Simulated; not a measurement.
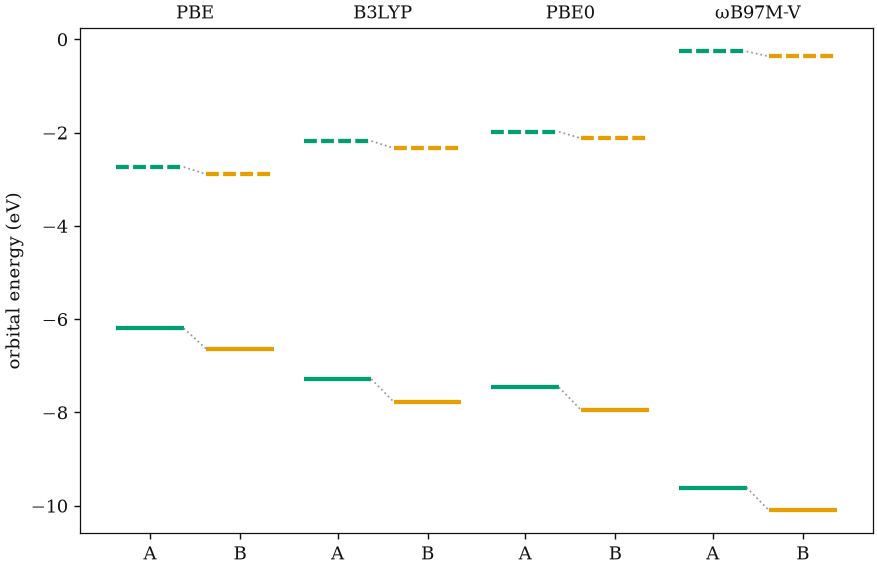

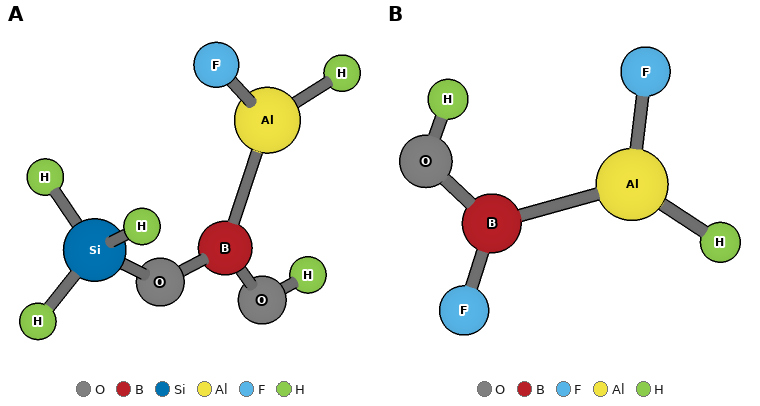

One change: A, AlBSiH₅O₂F (SMILES O[B](O[SiH3])[AlH][F]), becomes B, AlBH₂OF₂ (SMILES O[B](F)[AlH][F]). SiH₃O (bound through O) on B is replaced by F. HOMO (solid) and LUMO (dashed) computed in def2-TZVPP at PBE0-D4/def2-TZVP geometries, both minima by their frequencies, gas phase.

Q: What does the change do to HOMO and LUMO?

A: PBE: the HOMO falls by 0.44 eV, the LUMO falls by 0.15 eV, and the separation goes from 3.46 to 3.75 eV. B3LYP: the HOMO falls by 0.49 eV, the LUMO falls by 0.16 eV, and the separation goes from 5.10 to 5.44 eV. PBE0: the HOMO falls by 0.50 eV, the LUMO falls by 0.14 eV, and the separation goes from 5.48 to 5.83 eV. ωB97M-V: the HOMO falls by 0.49 eV, the LUMO falls by 0.11 eV, and the separation goes from 9.35 to 9.74 eV.

Q: Do the functionals agree on the effect?

A: They agree on the direction for both levels; the HOMO shift lies between −0.50 and −0.44 eV and the LUMO shift between −0.16 and −0.11 eV, while the separations themselves differ by up to 6.0 eV between functionals.

Note: one conformer of each flexible molecule.
